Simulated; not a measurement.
**SiSbH5: a changed input and its effect**

System: SiSbH5, SMILES [SiH3][SbH2].
Method of the first run: RKS r2SCAN-D4/def2-TZVPP.

The geometry: displaced from PBE0-D4/def2-TZVP. Text and figures count atoms from 1; the logs count them from 0 in places.

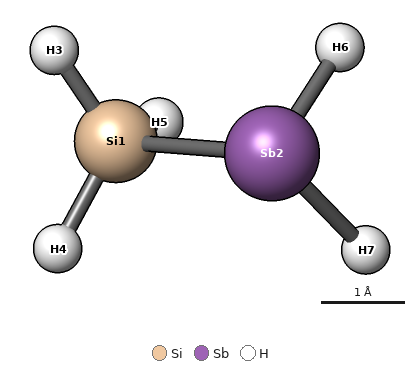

**Figure 1.** The input geometry (ball-and-stick view, seen at a tilt; atoms are numbered from 1 in the order of the input). Sticks mark near contacts.

**Input, the first run**
```yaml
crystal:
  periodic: [false, false, false]
  atoms:
    - {symbol: Si, position_ang: [-0.653103, -0.622208, -0.411514]}
    - {symbol: Sb, position_ang: [1.107596, -0.050487, 1.292153]}
    - {symbol: H, position_ang: [-1.829879, -0.818214, 0.235740]}
    - {symbol: H, position_ang: [-0.115160, -1.798136, -1.130971]}
    - {symbol: H, position_ang: [-0.895328, 0.525533, -1.331060]}
    - {symbol: H, position_ang: [0.445539, 1.550768, 1.419354]}
    - {symbol: H, position_ang: [2.340212, 0.793784, 0.009309]}
basis:
  gaussian: {orbitals: def2-TZVPP}
hamiltonian: {xc: r2scan, dispersion: d4}
output: {forces: true}
```

Hardware: 2 CPU threads, shared host.

**Output (the first run)**
```
Functional definition: r2SCAN
  parameter k0 = 0.174
  parameter k1 = 0.065
  parameter a1 = 4.9479
  exchange = r2scan_x(k0 = k0, k1 = k1, a1 = a1)
  correlation = r2scan_c
966 factors; their error is unknown
mean field evaluation 1: about -14496.8705 eV, gradient 1.7e1 eV
mean field evaluation 2: about -14496.7456 eV, gradient 1.9e1 eV
mean field evaluation 4: about -14497.8704 eV, gradient 1.1e0 eV
mean field evaluation 8: about -14497.8749 eV, gradient 2.4e-2 eV
mean field evaluation 16: about -14497.8508 eV, gradient 3.8e-4 eV
mean field -14497.85079819 eV, -532.7861898372 hartree, gradient 7.5e-5 eV, S^2 0.000000; 0 other end points of the search recorded, 0 dependent functions left out
the calculation of the forces begins
reference -14497.85081179 eV, -532.7861903370 hartree; 21, 21 occupied and 141, 141 virtual orbitals, 966 factors
Total energy: -14497.88169641 eV, -532.7873253259 hartree
Atom 0 at    -0.653103    -0.622208    -0.411514 Å, force     2.361420     0.933149    -1.858916 eV/Å
Atom 1 at     1.107596    -0.050487     1.292153 Å, force     1.668773     1.653445    -0.783914 eV/Å
Atom 2 at    -1.829879    -0.818214     0.235740 Å, force    -2.545383    -0.772860     1.451411 eV/Å
Atom 3 at    -0.115160    -1.798136    -1.130971 Å, force    -0.269737    -0.139612    -0.119291 eV/Å
Atom 4 at    -0.895328     0.525533    -1.331060 Å, force     0.106508    -0.180562    -0.098744 eV/Å
Atom 5 at     0.445539     1.550768     1.419354 Å, force     0.014414    -0.376499     0.176623 eV/Å
Atom 6 at     2.340212     0.793784     0.009309 Å, force    -1.335995    -1.117062     1.232831 eV/Å
Dipole moment:    -0.129861    -0.140456     0.047418 e Å
```

For the second run the input was changed thus:
```diff
-hamiltonian: {xc: r2scan, dispersion: d4}
+hamiltonian: {xc: pbe, dispersion: d4}
```

What does this change do to the results?

The total energies belong to different models, so their difference says nothing on which is more stable or more accurate. The largest force goes from 3.147 to 3.191 eV/Å. The dipole moment goes from 0.95 to 0.91 D.

**Output (the second run)**
```
Functional definition: PBE
  parameter kappa = 0.804
  parameter beta = 0.06672455060314922
  exchange = pbe_x(kappa = kappa, mu = beta*pi^2/3)
  correlation = pbe_c(beta = beta)
966 factors; their error is unknown
mean field evaluation 1: about -14490.0427 eV, gradient 2.0e1 eV
mean field evaluation 2: about -14489.4042 eV, gradient 2.6e1 eV
mean field evaluation 4: about -14491.6212 eV, gradient 1.6e0 eV
mean field evaluation 8: about -14491.6286 eV, gradient 2.8e-2 eV
mean field evaluation 16: about -14491.6052 eV, gradient 3.1e-4 eV
mean field -14491.60517978 eV, -532.5566675943 hartree, gradient 2.5e-5 eV, S^2 0.000000; 0 other end points of the search recorded, 0 dependent functions left out
the calculation of the forces begins
reference -14491.60522304 eV, -532.5566691838 hartree; 21, 21 occupied and 141, 141 virtual orbitals, 966 factors
Total energy: -14491.74506094 eV, -532.5618081318 hartree
Atom 0 at    -0.653103    -0.622208    -0.411514 Å, force     2.365021     0.916103    -1.826597 eV/Å
Atom 1 at     1.107596    -0.050487     1.292153 Å, force     1.706343     1.369003    -0.573554 eV/Å
Atom 2 at    -1.829879    -0.818214     0.235740 Å, force    -2.690655    -0.779535     1.528163 eV/Å
Atom 3 at    -0.115160    -1.798136    -1.130971 Å, force    -0.187046    -0.278207    -0.200302 eV/Å
Atom 4 at    -0.895328     0.525533    -1.331060 Å, force     0.069257    -0.039629    -0.203911 eV/Å
Atom 5 at     0.445539     1.550768     1.419354 Å, force    -0.056441    -0.178899     0.173229 eV/Å
Atom 6 at     2.340212     0.793784     0.009309 Å, force    -1.206480    -1.008836     1.102973 eV/Å
Dipole moment:    -0.113385    -0.138323     0.060896 e Å
```

**The two runs side by side**

| quantity | the first run | the second run |
| --- | --- | --- |
| outcome | converged | converged |
| total energy (hartree) | −532.787325 | −532.561808 |
| dipole moment (D) | 0.95 | 0.91 |
| largest force (eV/Å) | 3.147 | 3.191 |
| basis functions | 162 | 162 |
| wall time (shared host) | 3.4 s | 1.8 s |
